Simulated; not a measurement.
# Ti3C2: one candidate structure, part 2 of 3

Where does Ti3C2 go from the start given, anti-A-type sesquioxide type (P-3m1, No. 164)?

DFT PBE, scalar-relativistic, plane waves, PAW. Earlier steps stand in the parts before.

### Step 3. A loose first relaxation

File input.yaml:

```yaml
crystal:
  lattice:
    - [3.5627486389, 0.0, 0.0]
    - [-1.7813743194, 3.0854308286, 0.0]
    - [0.0, 0.0, 5.5430581615]
  atoms:
    - { symbol: Ti, position: [0.0, 0.0, 0.0] }
    - { symbol: Ti, position: [0.3333333333, 0.6666666667, 0.645] }
    - { symbol: Ti, position: [0.6666666667, 0.3333333333, 0.355] }
    - { symbol: C, position: [0.3333333333, 0.6666666667, 0.245] }
    - { symbol: C, position: [0.6666666667, 0.3333333333, 0.755] }
basis:
  ecutwfc: 420
kpoints:
  mp_grid: { grid: [6, 6, 4] }
hamiltonian:
  xc: pbe
scf:
  occupations: { method: gaussian, width: 0.1 }
  lower_state_search: "off"
output:
  forces: true
  stress: true
  eigenvalues: true
relax:
  adjacent_minimum: "off"
  f_tol: 0.04
  max_steps: 70
  cell: { stress_tol: 0.4 }
```

On the command line:

```bash
$ dft run input.yaml --threads 1 --pin off --max-ram 2560MiB --backend cpu --events-out ev --progress --plain --runs-dir out
```

Output:

```text
Warning: RAYON_NUM_THREADS=1 ignored (pool sized by the plan → 1); use --threads N
Engine: dft, aarch64-unknown-linux-gnu
Pseudopotentials: kind: paw
Pseudopotential: Ti, paw, valence charge 12, recommended cutoff 420 eV (normal), Ti.paw
Pseudopotential: C, paw, valence charge 4, recommended cutoff 420 eV (normal), C.paw
Functional definition: PBE
  parameter kappa = 0.804
  parameter beta = 0.06672455060314922
  exchange = pbe_x(kappa = kappa, mu = beta*pi^2/3)
  correlation = pbe_c(beta = beta)
Crystal: 5 atoms, lattice volume = 60.933 Å³
Basis set: ecut = 420 eV, 1153 PW (Γ), exchange–correlation on 48×48×80 points (8 copies of the dense FFT grid, shifted against one another)
Bands: 27, of which v1, the nominal top of the filled ones, is band 22 counted from 1 (21 counted from 0)
Symmetry: 12 space group operations
Space group: P-3m1 (ITA 164), of the structure as read, at distance tolerance 3.9e-5 Å
k-points: 24 of 144
Non-local potential: Ti, projectors of the file, l = 0: 3, l = 1: 2, l = 2: 3, l = 3: 1
Non-local potential: C, projectors of the file, l = 0: 2, l = 1: 2, l = 2: 1
PAW form: soft (Blöchl's): semilocal exchange-correlation on the pseudo side does not see the compensation charge
PAW one-centre angular grid: Ti, 590 points (default); XC on 64 Gauss nodes
PAW one-centre angular grid: C, 110 points (default); XC on 64 Gauss nodes
Initial density: superposition of atomic densities (neutral atoms: chi_scale 0, normalization atom), corrected by the library's trained network
Initial wavefunctions: pseudopotential atomic-orbital guess
Functional: x = pbe(κ = 0.804, μ = 0.2195149727645171), c = pbe(β = 0.06672455060314922)
SCF iter   1: F=—  HF=-8002.710134 eV  |F-HF|=—  |Δ(HF+E_count)|=         —  Δρ=5.89e-3  dr2=2.35e-2  ethr=1.77e-3  ⟨swp⟩=4.2  Hψ=2588  notcnv=0
preconditioner: auto → Kerker (q_TF=auto, 2.584 Å⁻¹)  [metal: Δε(μ)=0.095 eV  Ē_g=5.453 eV  σ=0.100 eV  W_gap=0.48  n_scr=22 (ndim 8)  ℏωp=21.3 eV  f_vac=0.000  D(μ)=3.73/eV (n_scr^D=34)]
SCF iter   2: F=—  HF=-8002.707301 eV  |F-HF|=—  |Δ(HF+E_count)|=   2.83e-3  Δρ=2.84e-3  dr2=4.63e-3  ethr=5.34e-5  ⟨swp⟩=1.0  Hψ=841  notcnv=0
SCF iter   3: F=—  HF=-8002.707207 eV  |F-HF|=—  |Δ(HF+E_count)|=   9.40e-5  Δρ=8.57e-4  dr2=6.68e-4  ethr=1.05e-5  ⟨swp⟩=2.3  Hψ=812  notcnv=0
SCF iter   4: F=—  HF=-8002.707182 eV  |F-HF|=—  |Δ(HF+E_count)|=   2.47e-5  Δρ=2.94e-4  dr2=9.64e-5  ethr=1.52e-6  ⟨swp⟩=2.0  Hψ=793  notcnv=0
SCF iter   5: F=—  HF=-8002.707142 eV  |F-HF|=—  |Δ(HF+E_count)|=   4.00e-5  Δρ=8.67e-5  dr2=5.24e-6  ethr=2.19e-7  ⟨swp⟩=2.0  Hψ=828  notcnv=0
SCF iter   6: F=—  HF=-8002.707142 eV  |F-HF|=—  |Δ(HF+E_count)|=   4.17e-7  Δρ=1.81e-5  dr2=1.94e-7  ethr=1.19e-8  ⟨swp⟩=2.0  Hψ=863  notcnv=0
SCF iter   7: F=-8002.707142 eV  HF=-8002.707142 eV  |F-HF|=7.90e-9  |Δ(HF+E_count)|=   2.37e-8  Δρ=3.66e-6  dr2=1.36e-8  ethr=2.27e-10  ⟨swp⟩=5.8  Hψ=2322  notcnv=0
SCF 1 converged in 7 iterations: F = -8002.707142 eV  dr2 = 1.36e-8
relax step   1: F+E_penalty+E_count = -8002.70714163 eV  Δ(F+E_penalty+E_count) = +0.000e0 eV  max|allowed force component| = 1.691e0 eV/Å  Δτ_max = 0.0000 Å  P = -5.109 GPa  Ω = 60.933 Å³  (7 SCF iters, dr2 threshold 1.00e-7 eV, accepted)
Crystal: 5 atoms, lattice volume = 58.183 Å³
Basis set: ecut = 420 eV, 1105 PW (Γ), exchange–correlation on 48×48×80 points (8 copies of the dense FFT grid, shifted against one another)
Initial density: handed on by an earlier stage of this run
Initial wavefunctions: those handed on with the density
iter 1 solved again at ethr=2.28e-3 eV; its pass at ethr=3.10e-3 eV (dr2=1.00e0 eV) is discarded
SCF iter   1: F=—  HF=-8003.049827 eV  |F-HF|=—  |Δ(HF+E_count)|=         —  Δρ=2.52e-2  dr2=1.01e0  ethr=2.28e-3  ⟨swp⟩=1.0  Hψ=3921  notcnv=0
preconditioner: auto → Kerker (q_TF=auto, 2.604 Å⁻¹)  [metal: Δε(μ)=0.065 eV  Ē_g=5.701 eV  σ=0.100 eV  W_gap=0.35  n_scr=22 (ndim 8)  ℏωp=21.8 eV  f_vac=0.000  D(μ)=5.00/eV (n_scr^D=54)]
SCF iter   2: F=—  HF=-8002.970147 eV  |F-HF|=—  |Δ(HF+E_count)|=   7.97e-2  Δρ=1.00e-2  dr2=2.10e-1  ethr=2.28e-3  ⟨swp⟩=2.0  Hψ=759  notcnv=0
SCF iter   3: F=—  HF=-8002.947261 eV  |F-HF|=—  |Δ(HF+E_count)|=   2.29e-2  Δρ=2.50e-3  dr2=8.07e-3  ethr=4.77e-4  ⟨swp⟩=2.1  Hψ=812  notcnv=0
SCF iter   4: F=—  HF=-8002.945770 eV  |F-HF|=—  |Δ(HF+E_count)|=   1.49e-3  Δρ=1.02e-3  dr2=6.82e-4  ethr=1.83e-5  ⟨swp⟩=2.0  Hψ=868  notcnv=0
SCF iter   5: F=—  HF=-8002.945610 eV  |F-HF|=—  |Δ(HF+E_count)|=   1.60e-4  Δρ=2.23e-4  dr2=4.20e-5  ethr=1.55e-6  ⟨swp⟩=2.0  Hψ=886  notcnv=0
SCF iter   6: F=—  HF=-8002.945616 eV  |F-HF|=—  |Δ(HF+E_count)|=   5.65e-6  Δρ=6.75e-5  dr2=5.64e-6  ethr=9.55e-8  ⟨swp⟩=2.0  Hψ=840  notcnv=0
SCF iter   7: F=-8002.945615 eV  HF=-8002.945615 eV  |F-HF|=1.08e-7  |Δ(HF+E_count)|=   8.37e-7  Δρ=2.08e-5  dr2=3.34e-7  ethr=1.14e-9  ⟨swp⟩=3.5  Hψ=2403  notcnv=0
SCF 2 converged in 7 iterations: F = -8002.945615 eV  dr2 = 3.34e-7
relax step   2: F+E_penalty+E_count = -8002.94561497 eV  Δ(F+E_penalty+E_count) = -2.385e-1 eV  max|allowed force component| = 4.605e-1 eV/Å  Δτ_max = 0.0634 Å  P = +1.765 GPa  Ω = 58.183 Å³  energy of the carried Pulay correction = +3.044e-3 eV  (7 SCF iters, dr2 threshold 5.00e-7 eV, accepted)
Crystal: 5 atoms, lattice volume = 58.201 Å³
Basis set: ecut = 420 eV, 1123 PW (Γ), exchange–correlation on 48×48×80 points (8 copies of the dense FFT grid, shifted against one another)
iter 1 solved again at ethr=1.62e-4 eV; its pass at ethr=3.10e-3 eV (dr2=7.13e-2 eV) is discarded
SCF iter   1: F=—  HF=-8003.212472 eV  |F-HF|=—  |Δ(HF+E_count)|=         —  Δρ=1.14e-2  dr2=7.07e-2  ethr=1.62e-4  ⟨swp⟩=1.0  Hψ=3759  notcnv=0
preconditioner: auto → Kerker (q_TF=auto, 2.604 Å⁻¹)  [metal: Δε(μ)=0.049 eV  Ē_g=5.692 eV  σ=0.100 eV  W_gap=0.26  n_scr=22 (ndim 8)  ℏωp=21.8 eV  f_vac=0.000  D(μ)=3.98/eV (n_scr^D=36)]
SCF iter   2: F=—  HF=-8003.202263 eV  |F-HF|=—  |Δ(HF+E_count)|=   1.02e-2  Δρ=6.11e-3  dr2=2.16e-2  ethr=1.61e-4  ⟨swp⟩=2.1  Hψ=839  notcnv=0
SCF iter   3: F=—  HF=-8003.198431 eV  |F-HF|=—  |Δ(HF+E_count)|=   3.83e-3  Δρ=1.60e-3  dr2=1.87e-3  ethr=4.92e-5  ⟨swp⟩=2.1  Hψ=811  notcnv=0
SCF iter   4: F=—  HF=-8003.198091 eV  |F-HF|=—  |Δ(HF+E_count)|=   3.41e-4  Δρ=4.28e-4  dr2=1.09e-4  ethr=4.26e-6  ⟨swp⟩=2.0  Hψ=861  notcnv=0
SCF iter   5: F=—  HF=-8003.198086 eV  |F-HF|=—  |Δ(HF+E_count)|=   5.20e-6  Δρ=1.23e-4  dr2=1.21e-5  ethr=2.48e-7  ⟨swp⟩=2.2  Hψ=864  notcnv=0
SCF iter   6: F=—  HF=-8003.198084 eV  |F-HF|=—  |Δ(HF+E_count)|=   1.77e-6  Δρ=3.11e-5  dr2=1.21e-6  ethr=2.75e-8  ⟨swp⟩=2.7  Hψ=1059  notcnv=0
SCF iter   7: F=-8003.198084 eV  HF=-8003.198084 eV  |F-HF|=2.49e-8  |Δ(HF+E_count)|=   2.07e-7  Δρ=7.23e-6  dr2=3.75e-8  ethr=1.14e-9  ⟨swp⟩=5.1  Hψ=2658  notcnv=0
SCF 3 converged in 7 iterations: F = -8003.198084 eV  dr2 = 3.75e-8
relax step   3: F+E_penalty+E_count = -8003.19808369 eV  Δ(F+E_penalty+E_count) = -2.525e-1 eV  max|allowed force component| = 8.127e-1 eV/Å  Δτ_max = 0.0300 Å  P = +1.547 GPa  Ω = 58.201 Å³  energy of the carried Pulay correction = +3.023e-3 eV  (7 SCF iters, dr2 threshold 5.00e-7 eV, accepted)
[... from here on, the SCF cycles and remarks between the steps are left out ...]
relax step   4: F+E_penalty+E_count = -8003.57725650 eV  Δ(F+E_penalty+E_count) = -3.792e-1 eV  max|allowed force component| = 7.747e-1 eV/Å  Δτ_max = 0.0560 Å  P = +0.278 GPa  Ω = 58.085 Å³  energy of the carried Pulay correction = +3.156e-3 eV  (7 SCF iters, dr2 threshold 5.00e-7 eV, accepted)
relax step   5: F+E_penalty+E_count = -8003.88852138 eV  Δ(F+E_penalty+E_count) = -3.113e-1 eV  max|allowed force component| = 8.636e-1 eV/Å  Δτ_max = 0.1096 Å  P = +1.233 GPa  Ω = 57.140 Å³  energy of the carried Pulay correction = +4.236e-3 eV  (6 SCF iters, dr2 threshold 5.00e-7 eV, accepted)
relax step   6: F+E_penalty+E_count = -8004.07947640 eV  Δ(F+E_penalty+E_count) = -1.910e-1 eV  max|allowed force component| = 6.046e-1 eV/Å  Δτ_max = 0.0326 Å  P = +4.633 GPa  Ω = 56.791 Å³  energy of the carried Pulay correction = +4.639e-3 eV  (7 SCF iters, dr2 threshold 5.00e-7 eV, accepted)
relax step   7: F+E_penalty+E_count = -8004.28261372 eV  Δ(F+E_penalty+E_count) = -2.031e-1 eV  max|allowed force component| = 1.964e-1 eV/Å  Δτ_max = 0.0687 Å  P = -0.779 GPa  Ω = 58.859 Å³  energy of the carried Pulay correction = +2.283e-3 eV  (7 SCF iters, dr2 threshold 5.00e-7 eV, accepted)
relax step   8: F+E_penalty+E_count = -8004.28481472 eV  Δ(F+E_penalty+E_count) = -2.201e-3 eV  max|allowed force component| = 3.634e-1 eV/Å  Δτ_max = 0.0444 Å  P = +2.823 GPa  Ω = 58.023 Å³  energy of the carried Pulay correction = +3.226e-3 eV  (7 SCF iters, dr2 threshold 5.00e-7 eV, accepted)
relax step   9: F+E_penalty+E_count = -8004.32505079 eV  Δ(F+E_penalty+E_count) = -4.024e-2 eV  max|allowed force component| = 6.685e-2 eV/Å  Δτ_max = 0.0291 Å  P = -0.134 GPa  Ω = 58.783 Å³  energy of the carried Pulay correction = +2.368e-3 eV  (6 SCF iters, dr2 threshold 5.00e-7 eV, accepted)
relax step  10: F+E_penalty+E_count = -8004.32545328 eV  Δ(F+E_penalty+E_count) = -4.025e-4 eV  max|allowed force component| = 4.339e-3 eV/Å  Δτ_max = 0.0044 Å  P = +0.076 GPa  Ω = 58.793 Å³  energy of the carried Pulay correction = +2.356e-3 eV  (6 SCF iters, dr2 threshold 2.79e-7 eV, accepted)
relax step  11: F+E_penalty+E_count = -8004.49818651 eV  Δ(F+E_penalty+E_count) = -1.727e-1 eV  max|allowed force component| = 2.201e-2 eV/Å  Δτ_max = 0.0000 Å  P = +3.395 GPa  Ω = 58.793 Å³  stress off target by 9.29e0 GPa  SCF on the basis re-selected at this cell (its energy is not comparable with the rows above)  (7 SCF iters)
relax step  12: F+E_penalty+E_count = -8004.56768913 eV  Δ(F+E_penalty+E_count) = -6.950e-2 eV  max|allowed force component| = 5.004e-2 eV/Å  Δτ_max = 0.0228 Å  P = +0.531 GPa  Ω = 60.094 Å³  energy of the carried Pulay correction = -1.501e-3 eV  (6 SCF iters, dr2 threshold 5.00e-7 eV, accepted)
relax step  13: F+E_penalty+E_count = -8004.57399109 eV  Δ(F+E_penalty+E_count) = -6.302e-3 eV  max|allowed force component| = 4.804e-2 eV/Å  Δτ_max = 0.0198 Å  P = -0.059 GPa  Ω = 60.713 Å³  energy of the carried Pulay correction = -2.202e-3 eV  (6 SCF iters, dr2 threshold 5.00e-7 eV, accepted)
relax step  14: F+E_penalty+E_count = -8004.57481013 eV  Δ(F+E_penalty+E_count) = -8.190e-4 eV  max|allowed force component| = 8.775e-3 eV/Å  Δτ_max = 0.0062 Å  P = +0.032 GPa  Ω = 60.554 Å³  energy of the carried Pulay correction = -2.021e-3 eV  (6 SCF iters, dr2 threshold 1.44e-7 eV, accepted)
Basis set: ecut = 420 eV, 1165 PW (Γ), exchange–correlation on 48×48×100 points (8 copies of the dense FFT grid, shifted against one another)
iter 1 solved again at ethr=3.85e-8 eV; its pass at ethr=3.10e-3 eV (dr2=1.69e-5 eV) is discarded
SCF iter   1: F=—  HF=-8004.578012 eV  |F-HF|=—  |Δ(HF+E_count)|=         —  Δρ=2.97e-4  dr2=4.50e-6  ethr=3.85e-8  ⟨swp⟩=3.0  Hψ=3939  notcnv=0
preconditioner: auto → Kerker (q_TF=auto, 2.587 Å⁻¹)  [metal: Δε(μ)=0.060 eV  Ē_g=5.677 eV  σ=0.100 eV  W_gap=0.32  n_scr=22 (ndim 8)  ℏωp=21.3 eV  f_vac=0.000  D(μ)=3.16/eV (n_scr^D=36)]
SCF iter   2: F=—  HF=-8004.578117 eV  |F-HF|=—  |Δ(HF+E_count)|=   1.05e-4  Δρ=1.54e-4  dr2=9.26e-7  ethr=1.02e-8  ⟨swp⟩=2.0  Hψ=840  notcnv=0
SCF iter   3: F=—  HF=-8004.578148 eV  |F-HF|=—  |Δ(HF+E_count)|=   3.09e-5  Δρ=1.85e-5  dr2=2.47e-8  ethr=2.10e-9  ⟨swp⟩=2.0  Hψ=886  notcnv=0
iter 4 did not close the SCF: its close was put off for the readings that it lacked (scf_convergence_deferred on its scf_iter line)
SCF iter   4: F=-8004.578148 eV  HF=-8004.578148 eV  |F-HF|=1.81e-9  |Δ(HF+E_count)|=   2.66e-7  Δρ=2.13e-6  dr2=1.20e-9  ethr=5.61e-11  ⟨swp⟩=2.9  Hψ=1102  notcnv=0
iter 5 did not close the SCF: its close was put off for the readings that it lacked (scf_convergence_deferred on its scf_iter line)
SCF iter   5: F=-8004.578148 eV  HF=-8004.578148 eV  |F-HF|=7.82e-11  |Δ(HF+E_count)|=   2.23e-9  Δρ=4.27e-7  dr2=8.17e-11  ethr=2.72e-12  ⟨swp⟩=2.0  Hψ=859  notcnv=0
SCF iter   6: F=-8004.578148 eV  HF=-8004.578148 eV  |F-HF|=0.00e0  |Δ(HF+E_count)|=  8.91e-11  Δρ=9.04e-8  dr2=7.51e-12  ethr=1.00e-12  ⟨swp⟩=2.0  Hψ=1492  notcnv=0
SCF 15 converged in 6 iterations: F = -8004.578148 eV  dr2 = 7.51e-12
relax step  15: F+E_penalty+E_count = -8004.57814797 eV  Δ(F+E_penalty+E_count) = -3.338e-3 eV  max|allowed force component| = 9.047e-3 eV/Å  Δτ_max = 0.0000 Å  P = +0.102 GPa  Ω = 60.554 Å³  stress off target by 1.85e-1 GPa  SCF on the basis re-selected at this cell (its energy is not comparable with the rows above)  (6 SCF iters)
basis re-selected at this cell: Δ(F+E_penalty+E_count) = -3.338e-3 eV, ΔP = +0.069 GPa vs the last step (what re-selecting the basis moved, of the pressure what is left beyond the Pulay correction that the steps carried, after the strain that the cell walked since its last selection, with what the two solves' SCF thresholds leave and, on support functions, any second-order correction that the steps lacked; it is no measure of the basis error at this ecutwfc). The dense FFT grid was sized anew with the basis: this SCF ran on 24×24×50 points, the steps before it on 24×24×48, so part of this shift can come from that change (see relax.cell in the input reference). This SCF's stress stands 1.85e-1 GPa from its target on what of the cell is left free (relax.cell.stress_tol is 4.00e-1 GPa) and its largest allowed force component is 9.05e-3 eV/Å (relax.f_tol is 4.00e-2 eV/Å): within both
SCF converged after 6 iterations
Free energy (F): -8004.578148 eV
Harris-Foulkes:  -8004.578148 eV  (|F-HF|=0.00e0)
Internal energy: -8004.562344 eV  (E = F + TS)
E sigma→0 (E₀):  -8004.570246 eV
Entropy (-TS):   -0.015804 eV (-3.161 meV/atom)
Fermi energy:    13.684666 eV
--- Per-component energies (eV) ---
  E_band       = -413.828150
  E_kinetic    = 997.588875
  E_local      = -2669.173524  (includes V_loc(G=0)·N_el)
  E_nonlocal   = 72.454078
  E_hartree    = 1098.544150
  E_xc         = -392.200460
  E_vxc        = -489.985068  (∫ρ·V_xc dr)
  E_paw        = -3338.427020  (= ΣΔE_a)
  E_vpaw       = -521.801223  (= ΣTr[D̂ρ^β])
  E_aug_tail   = 0.000409  (compensation charges beyond the density's cutoff)
  E_ewald      = -3773.348851
  E_smearing   = -0.015804  (= −TS)
  E_closure    = 0.000000  (closes the sum)
  Σ components = -8004.578148   (vs F -8004.578148, Δ=0.00e0)
--- Forces (eV/Å), atoms counted from 1 ---
  atom   1  Ti    -0.00000000     0.00000000     0.00000000
  atom   2  Ti    -0.00000000     0.00000000    -0.00440026
  atom   3  Ti     0.00000000    -0.00000000     0.00440026
  atom   4  C     -0.00000000     0.00000000    -0.00904727
  atom   5  C      0.00000000    -0.00000000     0.00904727
  max |Σ_I F_I| component: 4.16e-17 eV/Å
--- Stress (GPa, compression-positive) ---
        0.059951       0.000000       0.000000
        0.000000       0.059951      -0.000000
        0.000000      -0.000000       0.184737
  P = ⅓ Tr σ = 0.1015 GPa (1.015 kbar)
--- Band table (eV; the first three rows and the last of 24) ---
  k-point 0: bands = ["-43.0792", "-43.0494", "-42.8573", "-19.5122", "-19.4855", "-19.1683", "-19.1683", "-19.1537", "-19.1537", "-19.0364", "-18.9590", "-18.9590", "1.7885", "3.3757", "7.9251", "10.8592", "10.8592", "10.9373", "11.9186", "11.9186", "12.1059", "14.1318", "14.1318", "14.5828", "15.4637", "15.4637", "15.6606"]
  k-point 1: bands = ["-43.0761", "-43.0529", "-42.8568", "-19.5835", "-19.3921", "-19.1706", "-19.1706", "-19.1512", "-19.1512", "-19.0585", "-18.9592", "-18.9592", "1.8397", "3.2795", "8.1122", "10.4905", "10.8245", "10.8245", "11.9937", "11.9937", "12.5271", "14.2212", "14.2212", "14.4338", "15.2317", "15.2317", "15.4353"]
  k-point 2: bands = ["-43.0716", "-43.0579", "-42.8564", "-19.6143", "-19.3334", "-19.1723", "-19.1723", "-19.1493", "-19.1493", "-19.0866", "-18.9595", "-18.9595", "1.8972", "3.1788", "8.3382", "10.1096", "10.7932", "10.7932", "12.0677", "12.0677", "12.8789", "14.2502", "14.3539", "14.3539", "14.9640", "14.9640", "15.3049"]
  k-point 23: bands = ["-43.0136", "-43.0136", "-42.8176", "-19.4696", "-19.4696", "-19.4569", "-19.3480", "-19.3370", "-19.3370", "-19.1388", "-19.1388", "-19.0810", "4.0234", "4.0234", "9.2569", "9.9385", "9.9385", "10.3177", "11.0755", "11.0755", "12.7363", "13.7000", "13.7000", "14.4620", "15.6628", "15.6628", "16.5348"]
--- Relaxed structure (13 steps of the walk, 13 accepted, 2 SCFs on fresh bases) ---
  F+E_penalty+E_count = -8004.57814797 eV   max|allowed force component| = 9.047e-3 eV/Å   (the final SCF, on the basis selected at the relaxed cell)
  cell:  # Å, volume = 60.5536 Å³
    - [3.098126138703076, -2.5102891124322226e-11, 2.4232404628926988e-17]
    - [-1.5490630693297982, 2.683055940258006, -1.2116202314463451e-17]
    - [3.770168537410701e-17, -3.0539545647766874e-28, 7.284695077335568]
  atoms:
    - { symbol: Ti, position: [8.762244908174432e-33, 9.623103426338793e-34, -6.259084517732628e-20] }
    - { symbol: Ti, position: [0.3333333333333334, 0.6666666666666667, 0.6785049855882691] }
    - { symbol: Ti, position: [0.6666666666666665, 0.3333333333333333, 0.32149501441173106] }
    - { symbol: C, position: [0.3333333333333334, 0.6666666666666667, 0.1767885675708943] }
    - { symbol: C, position: [0.6666666666666665, 0.3333333333333333, 0.8232114324291058] }
```

Wall time 40 s (1 thread of Arm Neoverse V1, shared host); peak memory 0.35 GiB.

Step by step:

```
step  energy from step 1 (eV/cell)  largest force component (eV/Å)  pressure (GPa)  volume (Å³)
   1                        0.0000                          1.6914           -5.11        60.93
   2                       -0.2385                          0.4605            1.76        58.18
   3                       -0.4909                          0.8127            1.55        58.20
   4                       -0.8701                          0.7747            0.28        58.08
   5                       -1.1814                          0.8636            1.23        57.14
   6                       -1.3723                          0.6046            4.63        56.79
   7                       -1.5755                          0.1964           -0.78        58.86
   8                       -1.5777                          0.3634            2.82        58.02
   9                       -1.6179                          0.0669           -0.13        58.78
  10                       -1.6183                          0.0043            0.08        58.79
  11                       -1.7910                          0.0220            3.40        58.79
  12                       -1.8605                          0.0500            0.53        60.09
  13                       -1.8668                          0.0480           -0.06        60.71
  14                       -1.8677                          0.0088            0.03        60.55
  15                       -1.8710                          0.0090            0.10        60.55
```

Step 1 is the start. Steps 11, 15 each repeat the geometry before them on a plane-wave basis chosen anew, so the energy can jump there without any move.

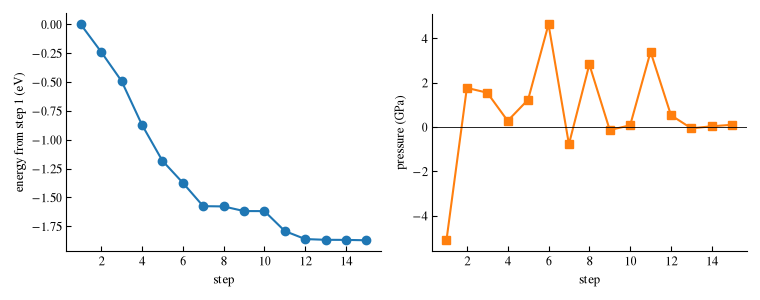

Energy and pressure along the relaxation.

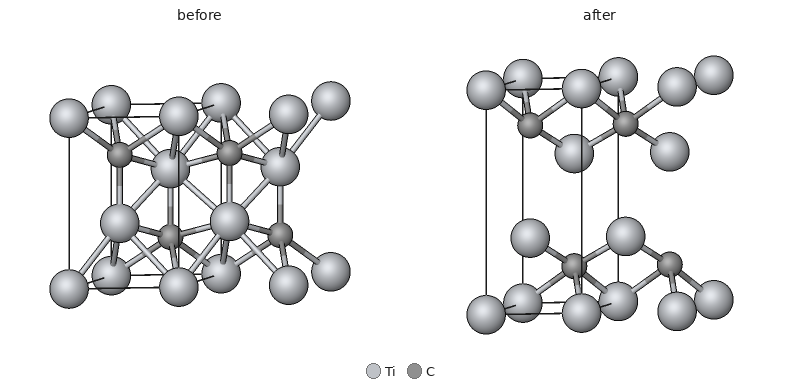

Before and after, at one scale.

|  | before | after | change |
| --- | --- | --- | --- |
| a (Å) | 3.563 | 3.098 | -13.0 % |
| b (Å) | 3.563 | 3.098 | -13.0 % |
| c (Å) | 5.543 | 7.285 | +31.4 % |
| volume (Å³/atom) | 12.19 | 12.11 | -0.6 % |
| shortest distance (Å) | 2.145 | 2.076 | -3.2 % |
| space group (0.01 Å) | P-3m1 | P-3m1 | same |

The run keeps the 12 symmetry operations of the start, so it could not have lowered the symmetry.

(Part 2 of 3 ends here.)
